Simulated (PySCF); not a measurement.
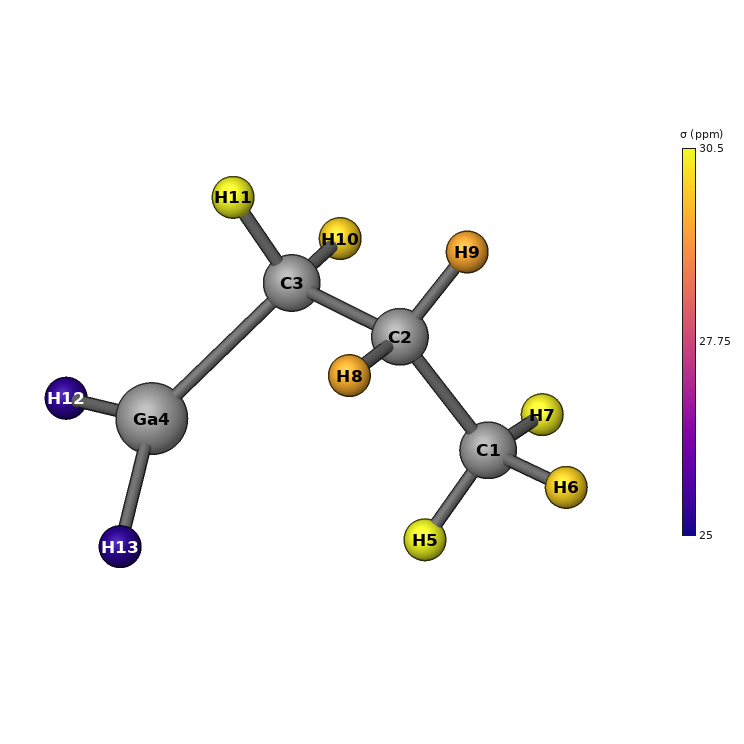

Atoms are coloured by their isotropic NMR shieldings (H only, the others grey). The computed structure is the end point of a PBE0-D3(BJ)/def2-SVP optimisation. No frequency run is at hand to confirm it as a minimum. Properties computed with GIAO PBE0/pcSseg-1 NMR shielding, non-relativistic, IEF-PCM acetone (PySCF 2.14.0).

List the isotropic NMR shieldings of the H atoms.

```tsv
atom	σ (ppm)
H5	30.47
H6	30.02
H7	30.38
H8	29.55
H9	29.46
H10	30.02
H11	30.44
H12	25.33
H13	25.30
```

Run time: the PBE0/pcSseg-1 NMR shielding run behind this (13 atoms in its input) needed 11 s of wall time on one thread of Arm Neoverse V2, with a peak memory of 0.91 GiB. The host was shared, so the time is rough.
